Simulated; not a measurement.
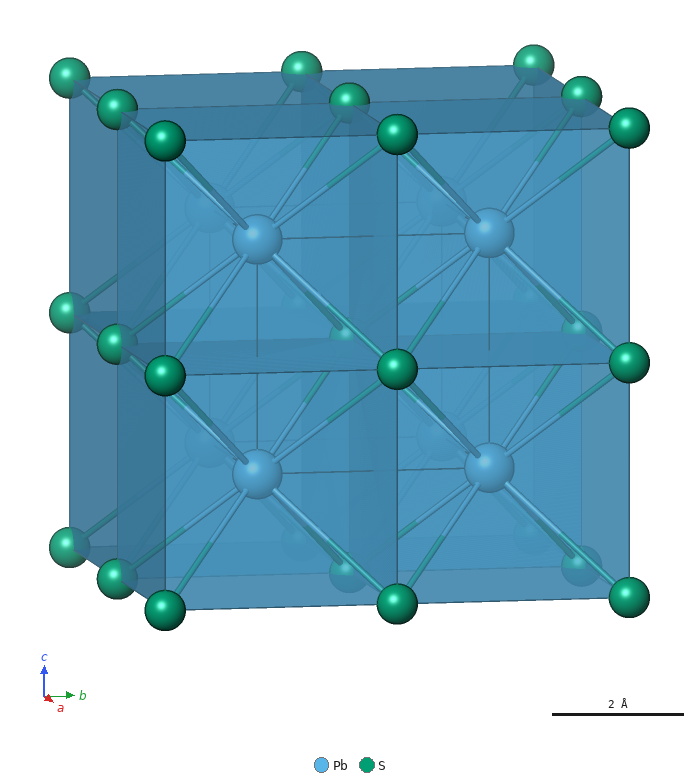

Figure 1. The structure as given in the input (polyhedral view of the cell of the calculation, seen slightly off an axis; polyhedra are completed across the faces of the cell).

Single-point calculation of PbS (part 1 of 2)

System: PbS (Pm-3m, 2 atoms in the cell).
Method: DFT, HSE06 with spin-orbit coupling, plane waves, PAW (unnamed code).

The structure was built on a prototype by a generator. The geometry comes from this level: r2SCAN.

Input file
```yaml
crystal:
  lattice:
    - [3.6351319672, 0.0, 0.0]
    - [0.0, 3.6351319672, 0.0]
    - [0.0, 0.0, 3.6351319672]
  atoms:
    - { symbol: Pb, position: [0.0, 0.0, 0.0] }
    - { symbol: S, position: [0.5, 0.5, 0.5] }
kpoints:
  mp_grid: { grid: [4, 4, 4] }
  band_path:
    path:
      - [0.0, 0.0, 0.0]
      - [0.0, 0.5, 0.0]
      - [0.5, 0.5, 0.0]
      - [0.5, 0.5, 0.5]
      - [0.125, 0.125, 0.25]
    npoints: 1
hamiltonian:
  xc: hse06
scf:
  occupations: { method: fermi_dirac, width: 0.02 }
  n_extra_bands: 8
magnetization:
  noncollinear: true
  spin_orbit: true
output:
  eigenvalues: true
  write_density: true
  write_potential: true
  elf: true
  volumetric_format: npy
```

Run as:
```bash
dft run input.yaml --threads 2 --pin off --max-ram 2211MiB --backend cpu --events-out ev --progress --plain --runs-dir out
```

What the program printed
```
scf.n_extra_bands = 8 over 20 filled bands (N_el = 20.0): the run solves 28 bands
Engine: dft, aarch64-unknown-linux-gnu
Pseudopotentials: kind: paw_fr
Pseudopotential: Pb, paw_fr, valence charge 14, recommended cutoff 420 eV (normal), Pb.paw#standard-fr
Pseudopotential: S, paw_fr, valence charge 6, recommended cutoff 420 eV (normal), S.paw#standard-fr
Functional definition: HSE06
  parameter a = 0.25
  parameter omega = 0.11/bohr
  exchange = pbe_x - a*pbe_x_sr(omega) + a*exact_x_sr(omega)
  correlation = pbe_c
non-collinear run that drives no moment, with spin-orbit: no starting moment large enough to seed its density (crystal.atoms[].spin), no starting occupations that ask for one, no magnetisation constraint and no magnetic field, so the semilocal B_xc is pinned to zero
Crystal: 2 atoms, lattice volume = 48.035 Å³
Basis set: ecut = 420 eV, 925 PW (Γ)
Bands: 28, of which v1, the nominal top of the filled ones, is band 20 counted from 1 (19 counted from 0)
Symmetry: 48 space group operations + 48 with time reversal
Magnetic group: BNS 221.93 (UNI 1595), of the structure as read, at distance tolerance 3.6e-5 Å
k-points: 10 of 64
Projection manifold: j_resolved (fully-relativistic pseudo-atomic orbitals)
Non-local potential: Pb, projectors of the file, l = 0: 2, l = 1: 4, l = 2: 4, l = 3: 4
Non-local potential: S, projectors of the file, l = 0: 2, l = 1: 4, l = 2: 4
PAW form: soft (Blöchl's): semilocal exchange-correlation on the pseudo side does not see the compensation charge
PAW frozen core: Pb, regenerated for the run's functional, and the local potential with it (the file was generated under x = pbe(κ = 0.804, μ = 0.2195149727645171), c = pbe(β = 0.06672455060314922))
PAW frozen core: S, regenerated for the run's functional, and the local potential with it (the file was generated under x = pbe(κ = 0.804, μ = 0.2195149727645171), c = pbe(β = 0.06672455060314922))
PAW one-centre angular grid: Pb, 590 points (default); XC on 160 Gauss nodes
PAW one-centre angular grid: S, 110 points (default); XC on 64 Gauss nodes
Initial density: superposition of atomic densities (chi_scale 0.1, normalization cell, long waves kept (reshape's long-wave potential 0.00 eV rms))
Initial wavefunctions: pseudopotential atomic-orbital guess
Functional: x = pbe(κ = 0.804, μ = 0.2195149727645171), c = pbe(β = 0.06672455060314922), warm-up for x = pbe(κ = 0.804, μ = 0.2195149727645171) + 0.25 (exact − pbe) at short range (hse, ω = 0.20786987370883472 Å⁻¹), c = pbe(β = 0.06672455060314922); HSE06 as pw.x's `hse` composes it (authors' and Libxc's form: `xc: wpbeh`)
SCF iter   1: F=—  HF=-12847.808064 eV  |F-HF|=—  |Δ(HF+E_count)|=         —  Δρ=3.39e-2  dr2=1.37e0  dr2_m=0.00e0 (ungated)  ethr=1.00e-1  |M|=0.00e0 ∫|m|=0.00e0 μB  |m|>n=0.0e0 m-floor=0.0e0 τ_xc=0.0e0  β_m=0.30  ⟨swp⟩=5.5  Hψ=950  notcnv=0
preconditioner: auto → none  [insulator: Δε(μ)=0.665 eV  Ē_g=15.323 eV  σ=0.020 eV  W_gap=0.67  n_scr=6 (ndim 8)  ℏωp=24.0 eV  f_vac=0.000  D(μ)=1.04/eV (n_scr^D=6)]
iter 2 solved again at ethr=4.17e-4 eV; its pass at ethr=6.87e-3 eV (dr2=8.35e-2 eV) is discarded
SCF iter   2: F=—  HF=-12847.464509 eV  |F-HF|=—  |Δ(HF+E_count)|=   3.44e-1  Δρ=1.22e-2  dr2=8.40e-2  dr2_m=0.00e0 (ungated)  ethr=4.17e-4  |M|=0.00e0 ∫|m|=0.00e0 μB  |m|>n=0.0e0 m-floor=0.0e0 τ_xc=0.0e0  β_m=0.34  ⟨swp⟩=4.6  Hψ=1348  notcnv=0  defer=14
SCF iter   3: F=—  HF=-12847.454252 eV  |F-HF|=—  |Δ(HF+E_count)|=   1.03e-2  Δρ=7.25e-3  dr2=1.83e-2  dr2_m=0.00e0 (ungated)  ethr=4.17e-4  |M|=0.00e0 ∫|m|=0.00e0 μB  |m|>n=0.0e0 m-floor=0.0e0 τ_xc=0.0e0  β_m=0.57  ⟨swp⟩=2.4  Hψ=574  notcnv=0  defer=4
SCF iter   4: F=—  HF=-12847.454381 eV  |F-HF|=—  |Δ(HF+E_count)|=   1.29e-4  Δρ=2.39e-3  dr2=4.81e-3  dr2_m=0.00e0 (ungated)  ethr=9.14e-5  |M|=0.00e0 ∫|m|=0.00e0 μB  |m|>n=0.0e0 m-floor=0.0e0 τ_xc=0.0e0  β_m=0.54  ⟨swp⟩=4.3  Hψ=664  notcnv=0  defer=4
SCF iter   5: F=—  HF=-12847.453760 eV  |F-HF|=—  |Δ(HF+E_count)|=   6.21e-4  Δρ=5.85e-4  dr2=1.33e-4  dr2_m=0.00e0 (ungated)  ethr=2.41e-5  |M|=0.00e0 ∫|m|=0.00e0 μB  |m|>n=0.0e0 m-floor=0.0e0 τ_xc=0.0e0  β_m=0.77  ⟨swp⟩=3.7  Hψ=630  notcnv=0  defer=6
SCF iter   6: F=—  HF=-12847.453785 eV  |F-HF|=—  |Δ(HF+E_count)|=   2.49e-5  Δρ=1.85e-4  dr2=2.25e-5  dr2_m=0.00e0 (ungated)  ethr=6.63e-7  |M|=0.00e0 ∫|m|=0.00e0 μB  |m|>n=0.0e0 m-floor=0.0e0 τ_xc=0.0e0  β_m=0.69  ⟨swp⟩=4.3  Hψ=688  notcnv=0  defer=6
SCF iter   7: F=—  HF=-12847.453780 eV  |F-HF|=—  |Δ(HF+E_count)|=   4.82e-6  Δρ=2.39e-5  dr2=1.84e-7  dr2_m=0.00e0 (ungated)  ethr=1.12e-7  |M|=0.00e0 ∫|m|=0.00e0 μB  |m|>n=0.0e0 m-floor=0.0e0 τ_xc=0.0e0  β_m=0.74  ⟨swp⟩=3.2  Hψ=532  notcnv=0  defer=6
SCF iter   8: F=—  HF=-12847.453780 eV  |F-HF|=—  |Δ(HF+E_count)|=   1.30e-7  Δρ=6.35e-6  dr2=1.05e-8  dr2_m=0.00e0 (ungated)  ethr=9.18e-10  |M|=0.00e0 ∫|m|=0.00e0 μB  |m|>n=0.0e0 m-floor=0.0e0 τ_xc=0.0e0  β_m=0.73  ⟨swp⟩=5.1  Hψ=838  notcnv=0  defer=6
SCF iter   9: F=—  HF=-12847.453780 eV  |F-HF|=—  |Δ(HF+E_count)|=  7.04e-10  Δρ=4.33e-6  dr2=1.03e-8  dr2_m=0.00e0 (ungated)  ethr=5.27e-11  |M|=0.00e0 ∫|m|=0.00e0 μB  |m|>n=0.0e0 m-floor=0.0e0 τ_xc=0.0e0  β_m=0.86  ⟨swp⟩=2.3  Hψ=500  notcnv=0  defer=6
SCF iter  10: F=-12847.453780 eV  HF=-12847.453780 eV  |F-HF|=4.18e-11  |Δ(HF+E_count)|=   1.36e-9  Δρ=7.22e-7  dr2=1.39e-10  dr2_m=0.00e0 (ungated)  ethr=5.16e-11  |M|=0.00e0 ∫|m|=0.00e0 μB  |m|>n=0.0e0 m-floor=0.0e0 τ_xc=0.0e0  ⟨swp⟩=2.3  Hψ=500  notcnv=0  defer=6
SCF 1 converged in 10 iterations: F = -12847.453780 eV  dr2 = 1.39e-10
  greatest PAW one-centre occupation: 0.980 electrons in one spin orbital (limit 2), on the Pb atom at site 0 (counted from 0), in its partial waves of l = 2
Projection manifold: j_resolved (fully-relativistic pseudo-atomic orbitals)
Initial density: handed on by an earlier stage of this run
Initial wavefunctions: those handed on with the density
Functional: x = pbe(κ = 0.804, μ = 0.2195149727645171) + 0.25 (exact − pbe) at short range (hse, ω = 0.20786987370883472 Å⁻¹), c = pbe(β = 0.06672455060314922); HSE06 as pw.x's `hse` composes it (authors' and Libxc's form: `xc: wpbeh`)
Exchange kernel: α = 0.2500, screened, ω = 0.2079 Å⁻¹, Wigner–Seitz truncation, v(0) = 1023.3881 eV·Å³, q-mesh 4×4×4, nearest image of the exchange supercell L = 14.54 Å, pair-density grid 18×18×18, without the augmentation charges, whose exchange is taken in its separable form by FFT convolution over the k-point mesh (sized by the pseudopotential files, 25×25×25 at the most), smooth part of the exact exchange by density-matrix convolution
Frozen-core exchange: fock
iter 1 solved again at ethr=1.01e-4 eV; its pass at ethr=1.00e-1 eV (dr2=2.03e-2 eV) is discarded
SCF iter   1: F=—  HF=-12823.503775 eV  |F-HF|=—  |Δ(HF+E_count)|=         —  Δρ=6.02e-3  dr2=2.19e-2  dr2_m=0.00e0 (ungated)  ethr=1.01e-4  |M|=0.00e0 ∫|m|=0.00e0 μB  |m|>n=0.0e0 m-floor=0.0e0 τ_xc=0.0e0  β_m=0.30  ⟨swp⟩=4.0  Hψ=1386  notcnv=0
preconditioner: auto → none  [insulator: Δε(μ)=0.352 eV  Ē_g=17.422 eV  σ=0.020 eV  W_gap=0.67  n_scr=6 (ndim 8)  ℏωp=24.0 eV  f_vac=0.000  D(μ)=1.04/eV (n_scr^D=6)]
SCF iter   2: F=—  HF=-12823.497829 eV  |F-HF|=—  |Δ(HF+E_count)|=   5.95e-3  Δρ=3.62e-3  dr2=6.31e-3  dr2_m=0.00e0 (ungated)  ethr=1.01e-4  |M|=0.00e0 ∫|m|=0.00e0 μB  |m|>n=0.0e0 m-floor=0.0e0 τ_xc=0.0e0  β_m=0.44  ⟨swp⟩=2.0  Hψ=560  notcnv=0
SCF iter   3: F=—  HF=-12823.495765 eV  |F-HF|=—  |Δ(HF+E_count)|=   2.06e-3  Δρ=8.36e-4  dr2=1.24e-3  dr2_m=0.00e0 (ungated)  ethr=2.60e-5  |M|=0.00e0 ∫|m|=0.00e0 μB  |m|>n=0.0e0 m-floor=0.0e0 τ_xc=0.0e0  β_m=0.49  ⟨swp⟩=2.4  Hψ=568  notcnv=0
SCF iter   4: F=—  HF=-12823.495669 eV  |F-HF|=—  |Δ(HF+E_count)|=   9.67e-5  Δρ=1.83e-4  dr2=8.84e-4  dr2_m=0.00e0 (ungated)  ethr=1.58e-6  |M|=0.00e0 ∫|m|=0.00e0 μB  |m|>n=0.0e0 m-floor=0.0e0 τ_xc=0.0e0  β_m=0.60  ⟨swp⟩=3.5  Hψ=650  notcnv=0
SCF iter   5: F=—  HF=-12823.495667 eV  |F-HF|=—  |Δ(HF+E_count)|=   1.29e-6  Δρ=3.37e-5  dr2=6.19e-7  dr2_m=0.00e0 (ungated)  ethr=5.44e-8  |M|=0.00e0 ∫|m|=0.00e0 μB  |m|>n=0.0e0 m-floor=0.0e0 τ_xc=0.0e0  β_m=0.68  ⟨swp⟩=3.8  Hψ=706  notcnv=0
SCF iter   6: F=-12823.495667 eV  HF=-12823.495667 eV  |F-HF|=2.44e-8  |Δ(HF+E_count)|=   1.40e-7  Δρ=1.41e-5  dr2=5.23e-8  dr2_m=0.00e0 (ungated)  ethr=3.09e-9  |M|=0.00e0 ∫|m|=0.00e0 μB  |m|>n=0.0e0 m-floor=0.0e0 τ_xc=0.0e0  ⟨swp⟩=3.7  Hψ=758  notcnv=0  defer=2
SCF 2 converged in 6 iterations: F = -12823.495667 eV  dr2 = 5.23e-8
hybrid outer 1: dexx = +5.532e-3 eV, tail = 2.11e-3 eV
Projection manifold: j_resolved (fully-relativistic pseudo-atomic orbitals)
Exchange kernel: α = 0.2500, screened, ω = 0.2079 Å⁻¹, Wigner–Seitz truncation, v(0) = 1023.3881 eV·Å³, q-mesh 4×4×4, nearest image of the exchange supercell L = 14.54 Å, pair-density grid 18×18×18, without the augmentation charges, whose exchange is taken in its separable form by FFT convolution over the k-point mesh (sized by the pseudopotential files, 25×25×25 at the most), smooth part of the exact exchange by density-matrix convolution
Frozen-core exchange: fock
SCF iter   1: F=—  HF=-12823.501885 eV  |F-HF|=—  |Δ(HF+E_count)|=         —  Δρ=6.94e-4  dr2=3.70e-4  dr2_m=0.00e0 (ungated)  ethr=5.28e-5  |M|=0.00e0 ∫|m|=0.00e0 μB  |m|>n=0.0e0 m-floor=0.0e0 τ_xc=0.0e0  β_m=0.30  ⟨swp⟩=2.2  Hψ=564  notcnv=0
preconditioner: auto → none  [insulator: Δε(μ)=0.357 eV  Ē_g=17.420 eV  σ=0.020 eV  W_gap=0.67  n_scr=6 (ndim 8)  ℏωp=24.0 eV  f_vac=0.000  D(μ)=1.04/eV (n_scr^D=6)]
iter 2 solved again at ethr=1.03e-8 eV; its pass at ethr=1.72e-6 eV (dr2=2.06e-6 eV) is discarded
SCF iter   2: F=—  HF=-12823.501789 eV  |F-HF|=—  |Δ(HF+E_count)|=   9.59e-5  Δρ=9.92e-5  dr2=1.57e-5  dr2_m=0.00e0 (ungated)  ethr=1.03e-8  |M|=0.00e0 ∫|m|=0.00e0 μB  |m|>n=0.0e0 m-floor=0.0e0 τ_xc=0.0e0  β_m=0.43  ⟨swp⟩=3.6  Hψ=1320  notcnv=0
SCF iter   3: F=-12823.501867 eV  HF=-12823.501871 eV  |F-HF|=4.48e-6  |Δ(HF+E_count)|=   8.25e-5  Δρ=1.04e-4  dr2=7.79e-6  dr2_m=0.00e0 (ungated)  ethr=1.03e-8  |M|=0.00e0 ∫|m|=0.00e0 μB  |m|>n=0.0e0 m-floor=0.0e0 τ_xc=0.0e0  ⟨swp⟩=4.6  Hψ=864  notcnv=0
SCF 3 stopped early in 3 iterations: F = -12823.501867 eV  dr2 = 7.79e-6
hybrid outer 2: dexx = +9.586e-5 eV, tail = 1.64e-5 eV, Δε = 3.85e-2 eV (about 4.56e-3 eV left of the loop's levels)
Projection manifold: j_resolved (fully-relativistic pseudo-atomic orbitals)
Exchange kernel: α = 0.2500, screened, ω = 0.2079 Å⁻¹, Wigner–Seitz truncation, v(0) = 1023.3881 eV·Å³, q-mesh 4×4×4, nearest image of the exchange supercell L = 14.54 Å, pair-density grid 18×18×18, without the augmentation charges, whose exchange is taken in its separable form by FFT convolution over the k-point mesh (sized by the pseudopotential files, 25×25×25 at the most), smooth part of the exact exchange by density-matrix convolution
Frozen-core exchange: fock
SCF iter   1: F=—  HF=-12823.501860 eV  |F-HF|=—  |Δ(HF+E_count)|=         —  Δρ=5.55e-5  dr2=2.22e-6  dr2_m=0.00e0 (ungated)  ethr=4.10e-7  |M|=0.00e0 ∫|m|=0.00e0 μB  |m|>n=0.0e0 m-floor=0.0e0 τ_xc=0.0e0  β_m=0.30  ⟨swp⟩=4.0  Hψ=636  notcnv=0
preconditioner: auto → none  [insulator: Δε(μ)=0.352 eV  Ē_g=17.421 eV  σ=0.020 eV  W_gap=0.67  n_scr=6 (ndim 8)  ℏωp=24.0 eV  f_vac=0.000  D(μ)=1.04/eV (n_scr^D=6)]
SCF iter   2: F=—  HF=-12823.501860 eV  |F-HF|=—  |Δ(HF+E_count)|=   3.36e-7  Δρ=4.45e-5  dr2=1.02e-6  dr2_m=0.00e0 (ungated)  ethr=8.61e-9  |M|=0.00e0 ∫|m|=0.00e0 μB  |m|>n=0.0e0 m-floor=0.0e0 τ_xc=0.0e0  β_m=0.65  ⟨swp⟩=3.2  Hψ=536  notcnv=0
SCF iter   3: F=—  HF=-12823.501860 eV  |F-HF|=—  |Δ(HF+E_count)|=   9.93e-9  Δρ=8.86e-6  dr2=6.59e-7  dr2_m=0.00e0 (ungated)  ethr=1.90e-9  |M|=0.00e0 ∫|m|=0.00e0 μB  |m|>n=0.0e0 m-floor=0.0e0 τ_xc=0.0e0  β_m=0.60  ⟨swp⟩=2.2  Hψ=488  notcnv=0
iter 4 solved again at ethr=1.35e-11 eV; its pass at ethr=2.71e-10 eV (dr2=2.70e-9 eV) is discarded
SCF iter   4: F=—  HF=-12823.501860 eV  |F-HF|=—  |Δ(HF+E_count)|=   1.23e-8  Δρ=2.63e-6  dr2=6.26e-7  dr2_m=0.00e0 (ungated)  ethr=1.35e-11  |M|=0.00e0 ∫|m|=0.00e0 μB  |m|>n=0.0e0 m-floor=0.0e0 τ_xc=0.0e0  β_m=0.73  ⟨swp⟩=3.8  Hψ=1224  notcnv=0  defer=2
SCF iter   5: F=—  HF=-12823.501870 eV  |F-HF|=—  |Δ(HF+E_count)|=   1.07e-5  Δρ=2.00e-5  dr2=4.31e-7  dr2_m=0.00e0 (ungated)  ethr=1.29e-11  |M|=0.00e0 ∫|m|=0.00e0 μB  |m|>n=0.0e0 m-floor=0.0e0 τ_xc=0.0e0  β_m=0.73  ⟨swp⟩=5.6  Hψ=1088  notcnv=0  defer=2
SCF iter   6: F=-12823.501870 eV  HF=-12823.501870 eV  |F-HF|=7.46e-11  |Δ(HF+E_count)|=   1.37e-7  Δρ=8.96e-7  dr2=3.59e-9  dr2_m=0.00e0 (ungated)  ethr=1.29e-11  |M|=0.00e0 ∫|m|=0.00e0 μB  |m|>n=0.0e0 m-floor=0.0e0 τ_xc=0.0e0  ⟨swp⟩=5.2  Hψ=854  notcnv=0
SCF 4 converged in 6 iterations: F = -12823.501870 eV  dr2 = 3.59e-9
```

Timing: the unnamed-code run behind this (2 atoms in its input) took 89 s on 2 threads of Arm Neoverse V1, with a peak memory of 1.2 GiB. The host was shared, so the time is rough. The unnamed code was a development build.
